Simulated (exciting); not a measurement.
**NbTe: density, localisation and related maps**

Input file:

```
<input>
  <title>NbTe</title>
  <structure speciespath="./" tshift="false">
    <crystal scale="6.4736347851">
      <basevect>1.000000000005 0.000000000000 0.000000000000</basevect>
      <basevect>0.000000000000 1.000000000005 0.000000000000</basevect>
      <basevect>0.000000000000 0.000000000000 1.000000000005</basevect>
    </crystal>
    <species speciesfile="Nb.xml" rmt="2.3">
      <atom coord="0.500000000000 0.500000000000 0.500000000000"/>
    </species>
    <species speciesfile="Te.xml" rmt="2.3">
      <atom coord="0.000000000000 0.000000000000 0.000000000000"/>
    </species>
  </structure>
  <groundstate do="fromscratch" ngridk="8 8 8" rgkmax="8" gmaxvr="14" lmaxapw="10" lmaxmat="10" lmaxvr="8" xctype="GGA_PBE" stype="Gaussian" swidth="0.00367493" nempty="50" ValenceRelativity="iora*" epsengy="1e-05" epspot="1e-05" maxscl="60" outputlevel="high">
    <spin spinorb="true"/>
  </groundstate>
  <properties>
    <chargedensityplot>
      <plot3d>
        <box grid="18 18 18">
          <origin coord="0 0 0"/>
          <point coord="1 0 0"/>
          <point coord="0 1 0"/>
          <point coord="0 0 1"/>
        </box>
      </plot3d>
    </chargedensityplot>
    <elfplot>
      <plot3d>
        <box grid="18 18 18">
          <origin coord="0 0 0"/>
          <point coord="1 0 0"/>
          <point coord="0 1 0"/>
          <point coord="0 0 1"/>
        </box>
      </plot3d>
    </elfplot>
    <exccplot>
      <plot3d>
        <box grid="18 18 18">
          <origin coord="0 0 0"/>
          <point coord="1 0 0"/>
          <point coord="0 1 0"/>
          <point coord="0 0 1"/>
        </box>
      </plot3d>
    </exccplot>
    <DFTD2/>
  </properties>
</input>
```

Launched as:

```sh
OMP_NUM_THREADS=1 exciting_smp
```

Below, planes, directions and counts refer to the conventional cell (a = 3.43 Å, b = 3.43 Å, c = 3.43 Å, α = 90.00°, β = 90.00°, γ = 90.00°).

Space group Pm-3m; a generated structure, not necessarily the stable one.

Method: Kohn-Sham DFT of a periodic cell, PBE with D2, spin-orbit coupling, all-electron LAPW+lo, shipped species files in exciting sodium.

The calculation treats all electrons.

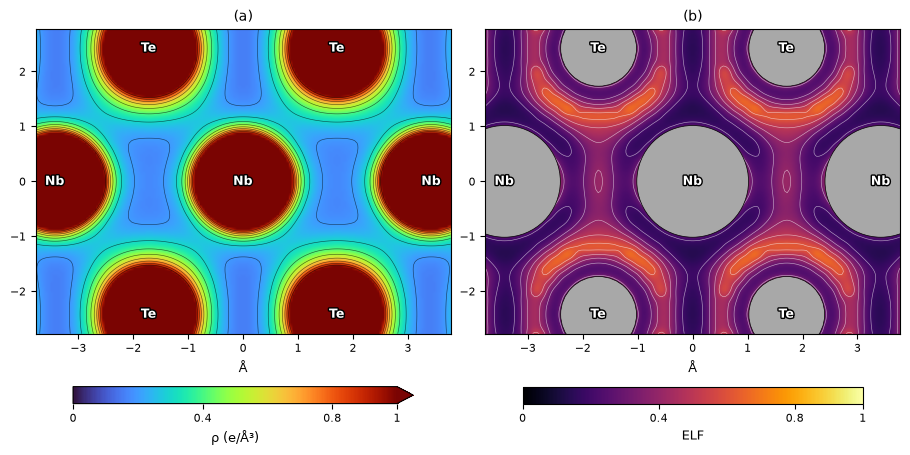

Figure 1. (a) electron density; (b) electron localisation function on the (101) plane of the conventional cell. Grey discs cover the atomic cores in the ELF map.

Q: Read the bonding off the picture.

A: The section cuts through Nb and Te sites. Nb–Te (2.97 Å): the density is about 0.28 e/Å³ at the midpoint; the ELF peaks at about 0.65 between the atoms. Between the atoms the lowest density in this plane is 0.16 e/Å³.

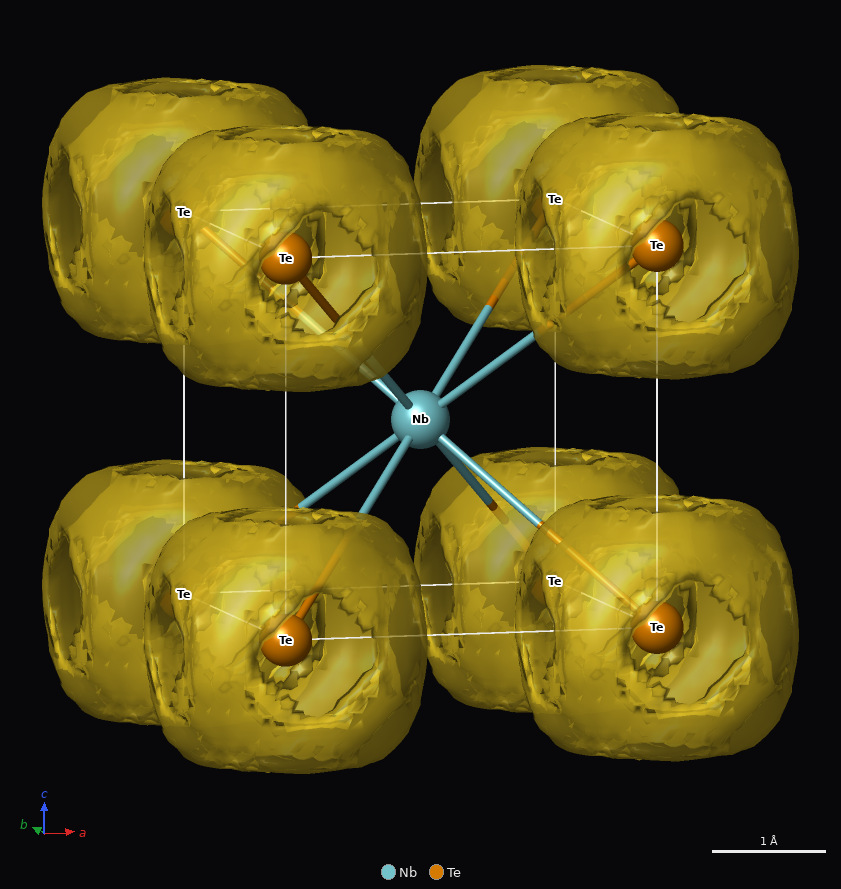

Figure 2. Isosurface of the ELF at 0.55 (yellow), seen slightly off an axis. Only the valence region is drawn (cores and ρ < 0.01 e/Å³ removed). Sticks mark near contacts.

Q: Identify the bonds, lone pairs and shells in this picture.

A: At this value the surface marks out one region wrapped around Te (its valence shell), counted in one cell of 2 atoms. Regions shared between cells count once.

Cost: the exciting run behind this (2 atoms in its input) took 2.2 min (wall time) on one thread of Intel Xeon 6975P-C (Granite Rapids). The host was shared with other jobs, which can slow a run.
